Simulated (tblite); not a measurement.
## Frequency calculation, with input and output: CHF3Mo (charge +1)

- system: CHF3Mo, charge +1, multiplicity 2
- method: GFN2-xTB harmonic vibrations, gas phase (tblite 0.8.0)

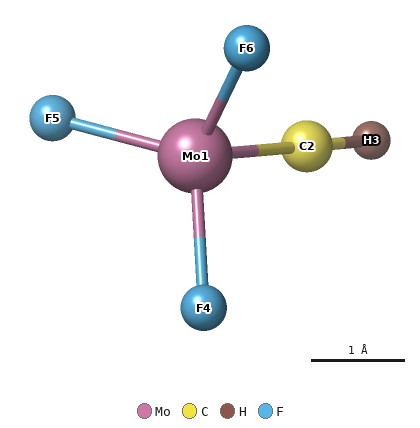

The structure as given in the input (ball-and-stick view, seen at a tilt; atoms are numbered from 1 in the order of the input). Sticks mark near contacts. Bond lengths as drawn: C–H 1.08 Å, C–Mo 1.87 Å and F–Mo 1.74 Å.

## The input
```
{"job": {"kind": "ir", "xc": "GFN2-xTB", "basis": "xTB"}, "charge": 1, "multiplicity": 2}
Mo    -0.085929     0.000936    -0.585966
C      0.207256    -0.005071     1.262020
H      0.373146    -0.005275     2.333502
F      1.500791     0.014825    -1.295087
F     -0.993386     1.452227    -0.895480
F     -0.989211    -1.449678    -0.905338
```

The first line tells a small driver script what to run in tblite; the rest is the geometry in Å.

Launched with:
```bash
OMP_NUM_THREADS=1 python <driver script> task.json out
```

## Log
```
mode    cm-1     km/mol
  1      49.8     24.10
  2      53.5     24.31
  3     204.8      3.82
  4     206.8      3.35
  5     229.8     14.08
  6     533.2     33.66
  7     554.3    152.93
  8     556.4    154.16
  9     629.6     28.78
 10     630.8     31.53
 11     941.4      0.39
 12    3022.8     94.22
ZPE 45.536  H(298)-E 66.451  G(298)-E -36.836 kJ/mol  S 346.43 J/(mol K)
```

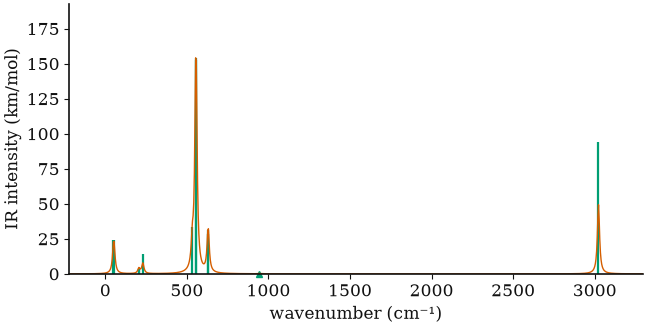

Harmonic infrared spectrum, unscaled: sticks (degenerate modes added up, dark ones marked on the axis) with a Lorentzian envelope of 16 cm⁻¹ full width, scaled to the tallest stick. 12 modes from 50 to 3023 cm⁻¹, none imaginary. The strongest line is at 556 cm⁻¹ (154 km/mol). All modes, in cm⁻¹ (km/mol): 50 (24), 54 (24), 205 (3.8), 207 (3.4), 230 (14.1), 533 (34), 554 (153), 556 (154), 630 (29), 631 (32), 941 (0.4), 3023 (94).

## Results in brief

```json
{"quantity": "outcome", "value": "converged"}
{"quantity": "total energy", "value": "−501.2430 eV"}
{"quantity": "zero-point energy", "value": "10.8830 kcal/mol"}
{"quantity": "hardware", "value": "1 CPU thread, shared host"}
{"quantity": "peak memory", "value": "0.42 GiB"}
```

Time and hardware: the GFN2-xTB harmonic vibrations run behind this (6 atoms in its input) needed 0.11 s of wall time on one thread of Arm Neoverse V2. The machine was shared with other jobs.
